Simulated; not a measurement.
**SiC (model cell, started as layered BN type): following an unstable mode**

Wanted: the energy along a soft mode of SiC (model cell, started as layered BN type) and the structure at the end.

Calculated with an electronic-structure code; DFT PBEsol, scalar-relativistic, plane waves, PAW.

The structure was built from a prototype and need not be the compound's stable phase.

### 1. Set-up

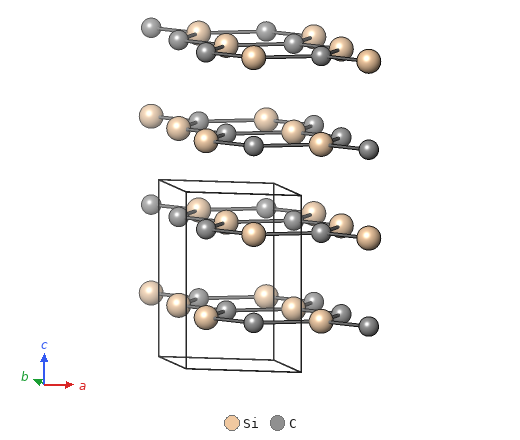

Start, viewed slightly off an axis; silicon light orange, carbon grey. 2×3×2 cells are drawn.

### 2. The dispersion

The cell comes from relaxations at this level that are not shown. Stability and thermal properties need the whole zone. Linear response on a 3×3×2 q mesh gives force constants as far as a supercell of that size would.

File input.yaml:

```yaml
crystal:
  lattice:
    - [3.1677838643, 0.0, 0.0]
    - [-1.5838919322, 2.7433813001, 0.0]
    - [0.0, 0.0, 4.6859849543]
  atoms:
    - { symbol: Si, position: [0.3333333333, 0.6666666667, 0.25] }
    - { symbol: Si, position: [0.6666666667, 0.3333333333, 0.75] }
    - { symbol: C, position: [0.6666666667, 0.3333333333, 0.25] }
    - { symbol: C, position: [0.3333333333, 0.6666666667, 0.75] }
kpoints:
  mp_grid: { grid: [15, 15, 8] }
hamiltonian:
  xc: pbesol
scf:
  occupations: { method: methfessel_paxton, width: 0.15 }
output:
  eigenvalues: true
phonons:
  method: dfpt
  qmesh: [3, 3, 2]
  temperatures: { t_max: 1000, t_step: 50 }
  qpath:
    path:
      - [[0.0, 0.0, 0.0], [0.5, 0.0, 0.0], [0.33333333, 0.33333333, 0.0], [0.0, 0.0, 0.0], [0.0, 0.0, 0.5], [0.5, 0.0, 0.5], [0.33333333, 0.33333333, 0.5], [0.0, 0.0, 0.5]]
      - [[0.5, 0.0, 0.5], [0.5, 0.0, 0.0]]
      - [[0.33333333, 0.33333333, 0.5], [0.33333333, 0.33333333, 0.0]]
    npoints: 10
```

Started as:

```console
> dft run input.yaml --threads 4 --pin off --max-ram 7168MiB --backend cpu --events-out ev --progress --plain --runs-dir out
```

Numbers of over 12 decimals in the logs are rounded to 6 here.

What it wrote:

```text
Warning: phonons: the dynamical matrix that this run interpolates holds no multipole term above the dipole-dipole one, and a site of this crystal is no centre of inversion, so its interpolated transverse optical and acoustic branches and sound speeds can stay off near Gamma, and the density of states and the thermodynamics with them. What a run solves at a wave vector of phonons.qpoints, Gamma apart, where the deck admits one, is free of this, and under fd what a larger phonons.supercell samples
Engine: dft, x86_64-unknown-linux-gnu
Pseudopotentials: kind: paw
Pseudopotential: Si, paw, valence charge 4, recommended cutoff 420 eV (normal), Si.paw
Pseudopotential: C, paw, valence charge 4, recommended cutoff 420 eV (normal), C.paw
Functional definition: PBEsol
  exchange = pbesol_x
  correlation = pbesol_c
Crystal: 4 atoms, lattice volume = 40.723 Å³
Basis set: ecut = 420 eV, 795 PW (Γ), exchange–correlation on 48×48×64 points (8 copies of the dense FFT grid, shifted against one another)
Bands: 12, of which v1, the nominal top of the filled ones, is band 8 counted from 1 (7 counted from 0)
Symmetry: 24 space group operations
k-points: 135 of 1800
Non-local potential: Si, projectors of the file, l = 0: 2, l = 1: 2, l = 2: 2
Non-local potential: C, projectors of the file, l = 0: 2, l = 1: 2, l = 2: 1
PAW form: soft (Blöchl's): semilocal exchange-correlation on the pseudo side does not see the compensation charge
PAW frozen core: Si, regenerated for the run's functional, and the local potential with it (the file was generated under x = pbe(κ = 0.804, μ = 0.219515), c = pbe(β = 0.066725))
PAW frozen core: C, regenerated for the run's functional, and the local potential with it (the file was generated under x = pbe(κ = 0.804, μ = 0.219515), c = pbe(β = 0.066725))
PAW one-centre angular grid: Si, 110 points (default); XC on 64 Gauss nodes
PAW one-centre angular grid: C, 110 points (default); XC on 64 Gauss nodes
Initial density: superposition of atomic densities (neutral atoms: chi_scale 0, normalization atom), corrected by the library's trained network
Initial wavefunctions: pseudopotential atomic-orbital guess
Functional: x = pbesol(κ = 0.804, μ = 0.123457), c = pbesol(β = 0.046)
SCF iter   1: F=—  HF=-1735.636613 eV  |F-HF|=—  |Δ(HF+E_count)|=         —  Δρ=3.92e-3  dr2=6.78e-3  ethr=1.77e-3  ⟨swp⟩=5.1  Hψ=10459  notcnv=0
preconditioner: auto → none  [metal: Δε(μ)=0.052 eV  Ē_g=11.513 eV  σ=0.150 eV  W_gap=0.29  n_scr=8 (ndim 8)  ℏωp=23.3 eV  f_vac=0.000  D(μ)=0.20/eV (n_scr^D=0)  sad-step TF]
SCF iter   2: F=—  HF=-1735.635733 eV  |F-HF|=—  |Δ(HF+E_count)|=   8.81e-4  S|Δr|=    0.00e0  Δρ=1.75e-3  dr2=1.34e-3  ethr=4.24e-5  ⟨swp⟩=1.3  Hψ=2957  notcnv=0
SCF iter   3: F=—  HF=-1735.635534 eV  |F-HF|=—  |Δ(HF+E_count)|=   1.99e-4  S|Δr|=    0.00e0  Δρ=4.35e-4  dr2=8.56e-5  ethr=8.35e-6  ⟨swp⟩=2.0  Hψ=2682  notcnv=0
SCF iter   4: F=—  HF=-1735.635522 eV  |F-HF|=—  |Δ(HF+E_count)|=   1.15e-5  S|Δr|=    0.00e0  Δρ=7.02e-5  dr2=9.22e-7  ethr=5.35e-7  ⟨swp⟩=2.3  Hψ=2521  notcnv=0
SCF iter   5: F=—  HF=-1735.635523 eV  |F-HF|=—  |Δ(HF+E_count)|=   8.60e-7  S|Δr|=    0.00e0  Δρ=8.40e-6  dr2=1.97e-8  ethr=5.76e-9  ⟨swp⟩=2.5  Hψ=2562  notcnv=0
SCF iter   6: F=—  HF=-1735.635523 eV  |F-HF|=—  |Δ(HF+E_count)|=   3.77e-9  S|Δr|=    0.00e0  Δρ=2.97e-6  dr2=2.45e-9  ethr=1.23e-10  ⟨swp⟩=2.0  Hψ=2474  notcnv=0
SCF iter   7: F=—  HF=-1735.635523 eV  |F-HF|=—  |Δ(HF+E_count)|=  3.71e-10  S|Δr|=    0.00e0  Δρ=1.64e-7  dr2=1.23e-11  ethr=1.53e-11  ⟨swp⟩=2.8  Hψ=2958  notcnv=0
SCF iter   8: F=-1735.635523 eV  HF=-1735.635523 eV  |F-HF|=6.82e-13  |Δ(HF+E_count)|=  1.82e-12  S|Δr|=    0.00e0  Δρ=2.20e-8  dr2=1.78e-13  ethr=1.00e-12  ⟨swp⟩=5.2  Hψ=6374  notcnv=0
SCF 1 converged in 8 iterations: F = -1735.635523 eV  dr2 = 1.78e-13
  greatest PAW one-centre occupation: 0.649 electrons in one spin orbital (limit 2), on the C atom at site 3 (counted from 0), in its partial waves of l = 0
Initial density: read from a saved state, or passed on in memory by an earlier SCF of this step, an earlier step, the calling program or the single point that the run made first
iter 1 solved again at ethr=4.42e-8 eV; its pass at ethr=3.10e-3 eV (dr2=7.08e-6 eV) is discarded
SCF iter   1: F=—  HF=-1735.635523 eV  |F-HF|=—  |Δ(HF+E_count)|=         —  Δρ=2.94e-7  dr2=1.59e-11  ethr=4.42e-8  ⟨swp⟩=3.1  Hψ=15473  notcnv=0
eigensolver tolerance schedule: the retry pair's looser diagonalisation over-reported the residual by 445744.86 of it (diagonalisation noise at an unbounded share of the residual, at the tolerance the schedule requests for it); recorded, not acted on — ethr = c·dr2/N_el stays at c = 1.0e-1
preconditioner: auto → none  [insulator: Δε(μ)=0.121 eV  Ē_g=11.530 eV  σ=0.150 eV  W_gap=0.55  n_scr=8 (ndim 8)  ℏωp=23.3 eV  f_vac=0.000  D(μ)=0.20/eV (n_scr^D=0)  ε∞_Penn≈5.1]
SCF iter   2: F=—  HF=-1735.635523 eV  |F-HF|=—  |Δ(HF+E_count)|=   1.10e-7  S|Δr|=    0.00e0  Δρ=1.44e-7  dr2=4.82e-12  ethr=1.00e-12  ⟨swp⟩=2.4  Hψ=8088  notcnv=0
SCF iter   3: F=-1735.635523 eV  HF=-1735.635523 eV  |F-HF|=4.55e-13  |Δ(HF+E_count)|=  2.27e-12  S|Δr|=    0.00e0  Δρ=9.41e-8  dr2=1.62e-12  ethr=1.00e-12  ⟨swp⟩=1.0  Hψ=3780  notcnv=0
SCF 2 converged in 3 iterations: F = -1735.635523 eV  dr2 = 1.62e-12
phonons: the bands overlap, so this run is a metal and interpolates without the dipole-dipole term. If the crystal is really an insulator or semiconductor, its LO-TO splitting is missing
NSCF: frozen V_eff on 135 k-points
WARN: eigensolver did not converge in 13 slots of this pass, the one above among them; of largest residual over every band (k=31): 1 band(s) unlocked (lowest unlocked band 11, counted from 0; max residual 4.65e-4 eV among the unlocked bands, 4.65e-4 eV over every band); of lowest unlocked band (k=12): band 11
NSCF: frozen V_eff on 320 k-points
DFPT response loops at q = (0, 0, 0) (fractional): preconditioner auto → Kerker (q_TF=auto, 2.335 Å⁻¹) (partly filled bands, converged f_vac=0.000); β = 1.00, the filter's whole step (`scf.mixing.beta` (0.50) is not read by the response loops under this deck's `scf.mixing.preconditioner`; to damp them name `kerker` or `kerker_dos`, under which they read `scf.mixing.beta`, and type it under 1.00, their step now; both keys bind the ground state too); Broyden in place of MSR1
NSCF: frozen V_eff on 640 k-points
DFPT response loops at q = (0, 0, -0.5) (fractional): mixed as the last ones told, above
NSCF: frozen V_eff on 1200 k-points
DFPT response loops at q = (0, 0.333333, 0) (fractional): mixed as the last ones told, above
NSCF: frozen V_eff on 1200 k-points
DFPT response loops at q = (0, 0.333333, -0.5) (fractional): mixed as the last ones told, above
NSCF: frozen V_eff on 1200 k-points
DFPT response loops at q = (0.333333, 0.333333, 0) (fractional): mixed as the last ones told, above
NSCF: frozen V_eff on 1200 k-points
DFPT response loops at q = (0.333333, 0.333333, -0.5) (fractional): mixed as the last ones told, above
SCF converged after 8 iterations
Stability not checked: this state was not tested for a lower state beside it, because cold or Methfessel-Paxton smearing, or corrected tetrahedra, fill the levels in a way that the test cannot read (fill_not_monotonic; see scf.lower_state_search)
Free energy (F): -1735.635523 eV
Harris-Foulkes:  -1735.635523 eV  (|F-HF|=6.82e-13)
Internal energy: -1735.635834 eV  (E = F + TS)
E sigma→0 (E₀):  -1735.635601 eV
Entropy (-TS):   0.000311 eV (0.078 meV/atom)
Fermi energy:    11.720213 eV
--- Per-component energies (eV) ---
  E_band       = 60.879738
  E_kinetic    = 271.678163
  E_local      = -202.956284  (includes V_loc(G=0)·N_el)
  E_nonlocal   = 103.000944
  E_hartree    = 62.999218
  E_xc         = -209.361142
  E_vxc        = -218.489424  (∫ρ·V_xc dr)
  E_paw        = -1188.362712  (= ΣΔE_a)
  E_vpaw       = -18.352131  (= ΣTr[D̂ρ^β])
  E_aug_tail   = 0.000028  (compensation charges beyond the density's cutoff)
  E_ewald      = -572.739373
  E_core_change = 0.105322  (= ΣΔE_core)
  E_smearing   = 0.000311  (= −TS)
  E_closure    = 0.000000  (closes the sum)
  Σ components = -1735.635523   (vs F -1735.635523, Δ=0.00e0)
--- Band table (eV; the first three rows and the last of 135) ---
  k-point 0: bands = [... 4 lower, 7.3276, 9.0085, 9.0085, 12.3537, 12.8073, 15.5120, 15.5120, 16.1630]
  k-point 1: bands = [... 4 lower, 7.3822, 8.9340, 8.9340, 11.7915, 12.9036, 15.5221, 15.5221, 16.5249]
  k-point 2: bands = [... 4 lower, 7.5412, 8.7271, 8.7271, 10.4918, 13.1942, 15.5963, 15.5963, 16.3771]
  k-point 134: bands = [... 4 lower, 3.7590, 3.7590, 9.9633, 9.9633, 14.0143, 14.0143, 17.0232, 17.0232]
--- Phonons (Γ-DFPT): 4 representative perturbations + reference (Σ response iterations 12) ---
  ASR residual: 2.513e-5 → 0.000e0 eV/Å²; symmetrization residual: 3.006e-7 eV/Å²
  ASR residual per site (eV/Å²): 2.51e-5 2.51e-5 1.65e-5 1.65e-5
  Γ frequencies (cm⁻¹): -592.93 -88.01 0.00 0.00 0.00 212.39 212.39 586.02 916.03 916.03 925.13 925.13
--- Phonons (arbitrary-q DFPT): 6 irreducible q on the 3×3×2 mesh ---
  q = [0.0000, 0.0000, 0.0000] (star 1, of the zone-centre solve; hermiticity 2.21e-8, symmetrization 9.88e-12): -592.93 -88.01 -0.00 0.00 0.00 212.39 212.39 586.02 916.03 916.03 925.13 925.13
  q = [0.0000, 0.0000, -0.5000] (star 1, 4 solved perturbations in 910 linear systems a pass and spin channel, the states on 320 of 1800 k-point pairs; hermiticity 2.80e-8, symmetrization 6.67e-9): 148.54 148.54 177.48 177.48 177.48 177.48 543.20 543.20 920.35 920.35 920.35 920.35
  q = [0.0000, 0.3333, 0.0000] (star 6, 6 solved perturbations on 600 of 1800 k-point pairs; hermiticity 1.93e-8, symmetrization 2.28e-11): -477.24 -259.01 211.05 275.55 317.27 468.67 523.01 525.77 883.55 897.58 917.21 971.38
  q = [0.0000, 0.3333, -0.5000] (star 6, 6 solved perturbations on 600 of 1800 k-point pairs; hermiticity 1.33e-8, symmetrization 2.76e-9): 81.56 81.56 290.71 290.71 313.91 313.91 548.70 548.70 902.86 902.86 925.87 925.87
  q = [0.3333, 0.3333, 0.0000] (star 2, 4 solved perturbations in 1660 linear systems a pass and spin channel, the states on 600 of 1800 k-point pairs; hermiticity 7.39e-8, symmetrization 2.18e-8): -365.69 -365.69 383.73 428.68 428.68 464.25 550.02 550.02 839.61 839.61 904.64 968.47
  q = [0.3333, 0.3333, -0.5000] (star 2, 4 solved perturbations in 1660 linear systems a pass and spin channel, the states on 600 of 1800 k-point pairs; hermiticity 6.85e-8, symmetrization 1.38e-8): 128.85 128.85 139.29 139.29 439.66 439.66 604.06 604.06 830.97 830.97 944.97 944.97
  sum rule: each row above includes the acoustic sum rule's correction from the zone centre's row sums; it moved no ω² by more than (0.61 cm⁻¹)²
  mesh force constants: q→R imaginary residual 1.52e-16; ASR residual 2.513e-5 → 0.000e0 eV/Å²; symmetrization residual 2.842e-14 eV/Å²
  interpolated dispersion: 93 rows × 12 modes
  density of states and harmonic sums: on the 24×24×14 q-mesh, interpolated from the force constants of a 3×3×2 supercell (no non-analytic term)
  largest difference from the sums on the solved wave vectors: F 8.23e-2 eV, S 1.22e-4 and C_V 3.96e-5 eV/K
  zero-point energy: 0.370360 eV/cell   skipped modes (ω ≤ 0): 749, of them read as no rigid motion or as one in doubt: 746 (1.627e0 modes/cell left out, lowest -592.93 cm⁻¹)   left out of the sums: 1.36e-1 of the cell's modes: C_V's classical limit lies that fraction below 3 k_B per atom; for a crystal, a wire or a layer, F and S can be off by more, and a phonons.interpolated_qmesh denser along its periods is the remedy for the sampling
```

Run time: 40 s. Hardware: 4 threads of AMD EPYC 9R45 (Zen 5), shared host; peak memory 1 GiB.

Reading the cycles: dr2 is the Hartree energy of the density residual (eV), the measure of convergence; HF is the Harris–Foulkes estimate of the energy, which meets the free energy F at convergence.

This step gave:

```
volume per atom                                         : 10.18 Å³
gap on the k-mesh                                       : 0 eV
sum-rule residual before enforcement                    : 2.51e-5 eV/Å²
lowest frequency on the path                            : -592.9 cm⁻¹
point group                                             : 6/mmm
highest frequency on the path or at a solved wavevector : 973 cm⁻¹
highest optical mode at the zone centre (no LO-TO term) : 925.1 cm⁻¹
lowest optical zone-centre mode                         : -592.9 cm⁻¹
lowest mode on the q mesh (acoustic modes at Γ apart)   : -592.9 cm⁻¹
```

Frequencies (cm⁻¹) solved at each irreducible wavevector; negative means imaginary. Frequencies by wavevector, by row:

| q in reciprocal lattice units | star | mode 1 | mode 2 | mode 3 | mode 4 | mode 10 | mode 11 | mode 12 |
| --- | --- | --- | --- | --- | --- | --- | --- | --- |
| 0 0 0 | 1 | -592.9 | -88 | 0 | 0 | 916 | 925.1 | 925.1 |
| 0 0 -0.5 | 1 | 148.5 | 148.5 | 177.5 | 177.5 | 920.4 | 920.4 | 920.4 |
| 0 0.3333 0 | 6 | -477.2 | -259 | 211.1 | 275.6 | 897.6 | 917.2 | 971.4 |
| 0 0.3333 -0.5 | 6 | 81.6 | 81.6 | 290.7 | 290.7 | 902.9 | 925.9 | 925.9 |
| 0.3333 0.3333 0 | 2 | -365.7 | -365.7 | 383.7 | 428.7 | 839.6 | 904.6 | 968.5 |
| 0.3333 0.3333 -0.5 | 2 | 128.8 | 128.8 | 139.3 | 139.3 | 831 | 945 | 945 |

Interpolated from a 3×3×2 q mesh. Phonon branches along the path, in cm⁻¹:

| point | branch 1 | branch 2 | branch 3 | branch 4 | branch 9 | branch 10 | branch 11 | branch 12 |
| --- | --- | --- | --- | --- | --- | --- | --- | --- |
| Γ | -593 | -88 | 0 | 0 | 916 | 916 | 925 | 925 |
| M | -421 | -316 | 233 | 349 | 863 | 897 | 914 | 937 |
| K | -366 | -366 | 384 | 429 | 840 | 840 | 905 | 968 |
| Γ | -593 | -88 | 0 | 0 | 916 | 916 | 925 | 925 |
| A | 148 | 148 | 178 | 178 | 920 | 920 | 920 | 920 |
| L | 77 | 77 | 222 | 222 | 898 | 898 | 899 | 899 |
| H | 129 | 129 | 139 | 139 | 831 | 831 | 945 | 945 |
| A | 148 | 148 | 178 | 178 | 920 | 920 | 920 | 920 |
| jump to L | 77 | 77 | 222 | 222 | 898 | 898 | 899 | 899 |
| M | -421 | -316 | 233 | 349 | 863 | 897 | 914 | 937 |
| jump to H | 129 | 129 | 139 | 139 | 831 | 831 | 945 | 945 |
| K | -366 | -366 | 384 | 429 | 840 | 840 | 905 | 968 |

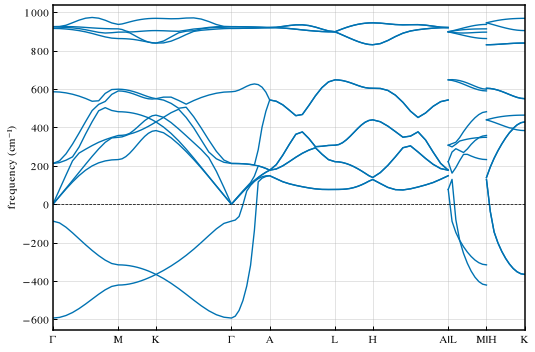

Phonon branches along the path.

Symmetry leaves 6 wavevectors to solve. The lowest mode among them, the acoustic zeros apart, lies at Γ and is imaginary, 592.9i cm⁻¹, so the energy falls along it.

### 3. The mode frozen in, largest atomic shift 0 Å

The mode followed lies at Γ with frequency 592.9i cm⁻¹, the softest among the wavevectors solved. At small amplitude the distorted cell has space group no. 186 by a symmetry search on the positions. The undistorted cell that holds it gives the zero of energy on the same k mesh.

input.yaml, the sections that differ from step 2:

```yaml
output:
  forces: true
  stress: true
  eigenvalues: true
# crystal, kpoints, hamiltonian, scf: as in step 2
# phonons: removed
```

What it wrote:

```text
[...]
Crystal: 4 atoms, lattice volume = 40.723 Å³
Basis set: ecut = 420 eV, 795 PW (Γ), exchange–correlation on 48×48×64 points (8 copies of the dense FFT grid, shifted against one another)
Bands: 12, of which v1, the nominal top of the filled ones, is band 8 counted from 1 (7 counted from 0)
Symmetry: 24 space group operations
[...]
k-points: 135 of 1800
[...]
--- Band table (eV; the first three rows and the last of 135) ---
  k-point 0: bands = [... 4 lower, 7.3275, 9.0084, 9.0084, 12.3537, 12.8073, 15.5120, 15.5120, 16.1629]
  k-point 1: bands = [... 4 lower, 7.3821, 8.9339, 8.9339, 11.7914, 12.9037, 15.5221, 15.5221, 16.5249]
  k-point 2: bands = [... 4 lower, 7.5411, 8.7270, 8.7270, 10.4918, 13.1942, 15.5962, 15.5962, 16.3771]
  k-point 134: bands = [... 4 lower, 3.7589, 3.7589, 9.9633, 9.9633, 14.0143, 14.0143, 17.0232, 17.0232]
[key lines of the parts left out:]
SCF converged after 5 iterations
Free energy (F): -1735.635523 eV
Fermi energy:    11.720207 eV
P = ⅓ Tr σ = 0.0000 GPa (0.000 kbar)
```

It took 0.4 s on 4 threads; peak memory 0.41 GiB.

This step gave:

- pressure: 2.69e-5 GPa
- energy from the undistorted cell: 0 meV/atom

The run ends at a pressure of 0.00 GPa.

### 4. The mode frozen in, largest atomic shift 0.32 Å

The atoms are moved along the unstable eigenvector, the largest shift by 0.32 Å, with the cell fixed.

input.yaml, the sections that differ from step 3:

```yaml
crystal:
  lattice:
    - [3.1677838643, 0.0, 0.0]
    - [-1.5838919322, 2.7433813001, 0.0]
    - [0.0, 0.0, 4.6859849543]
  atoms:
    - { symbol: Si, position: [0.3333333333, 0.6666666667, 0.2207952275] }
    - { symbol: Si, position: [0.6666666667, 0.3333333333, 0.7207952275] }
    - { symbol: C, position: [0.6666666667, 0.3333333333, 0.3182887383] }
    - { symbol: C, position: [0.3333333333, 0.6666666667, 0.8182887383] }
# kpoints, hamiltonian, scf, output: as in step 3
```

What it wrote:

```text
[...]
Crystal: 4 atoms, lattice volume = 40.723 Å³
Basis set: ecut = 420 eV, 795 PW (Γ), exchange–correlation on 48×48×64 points (8 copies of the dense FFT grid, shifted against one another)
Bands: 12, of which v1, the nominal top of the filled ones, is band 8 counted from 1 (7 counted from 0)
Symmetry: 12 space group operations
[...]
k-points: 135 of 1800 (time reversal used)
[...]
--- Band table (eV; the first three rows and the last of 135) ---
  k-point 0: bands = [... 4 lower, 7.6541, 9.4864, 9.4864, 10.6957, 12.9293, 15.6130, 15.6130, 16.2234]
  k-point 1: bands = [... 4 lower, 7.7122, 9.4033, 9.4033, 10.3231, 13.0277, 15.6178, 15.6178, 16.2979]
  k-point 2: bands = [... 4 lower, 7.8819, 9.1731, 9.1731, 9.3432, 13.3235, 15.6895, 15.6895, 16.1055]
  k-point 134: bands = [... 4 lower, 3.9965, 3.9965, 8.9502, 8.9502, 15.4419, 15.4419, 16.7001, 16.7001]
[key lines of the parts left out:]
SCF converged after 6 iterations
Free energy (F): -1736.924348 eV
Fermi energy:    11.124782 eV
P = ⅓ Tr σ = 1.9748 GPa (19.748 kbar)
```

Run time: 0.63 s. Hardware: 4 threads; peak memory 0.45 GiB.

Numbers from this step:

| Item | Value |
| --- | --- |
| pressure | 1.975 GPa |
| gap on the k-mesh | 0.9033 eV |
| energy from the undistorted cell | -322.2 meV/atom |

The energy, extrapolated to zero smearing, is -322.19 meV/atom against the undistorted cell.

The run ends at a pressure of 1.97 GPa, with forces up to 0.84 eV/Å.

### 5. Energy along the mode, all amplitudes (two of the runs are shown above)

An imaginary frequency means negative curvature, so the energy should fall and then rise again as anharmonic terms take over.

This step gave:

```
depth at the lowest point sampled  : 322.2 meV/atom
largest atomic shift at that point : 0.32 Å
```

Energy from the parent against largest atomic shift:

| largest atomic shift (Å) | energy from the parent (meV/atom) |
| --- | --- |
| 0.000 | 0 |
| 0.040 | -8.79 |
| 0.080 | -34.4 |
| 0.140 | -98.8 |
| 0.220 | -211 |
| 0.320 | -322 |
| 0.450 | -220 |
| 0.600 | 756 |

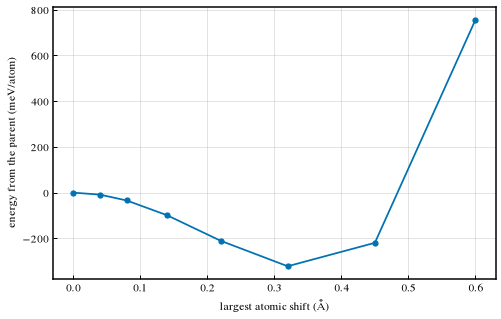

Energy from the parent against largest atomic shift.

Displacement at unit largest shift by atom:

```csv
atom,x (Å),y (Å),z (Å),size
Si1,0.00,0.00,-0.43,0.43
Si2,0.00,0.00,-0.43,0.43
C3,0.00,0.00,1.00,1.00
C4,0.00,0.00,1.00,1.00
```

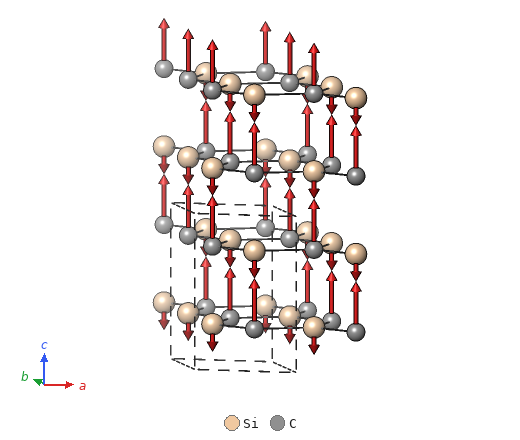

Displacement at unit largest shift as arrows, the longest 1 Å. 2×3×2 cells are drawn.

The lowest of the steps tried is at 0.32 Å, 322 meV/atom below the parent; the bottom of the well need not coincide with a step.

(Part 1 of 3 ends here.)

[Logs are printed without paths, hosts, clocks, repeated set-up lines and the standing remarks that a program may print on its own settings, such as how far it seeks lower states.]

[Hosts, paths, dates, database ids (printed as entryN), source tags and the programs' standing remarks are cut or masked in the printed files.]
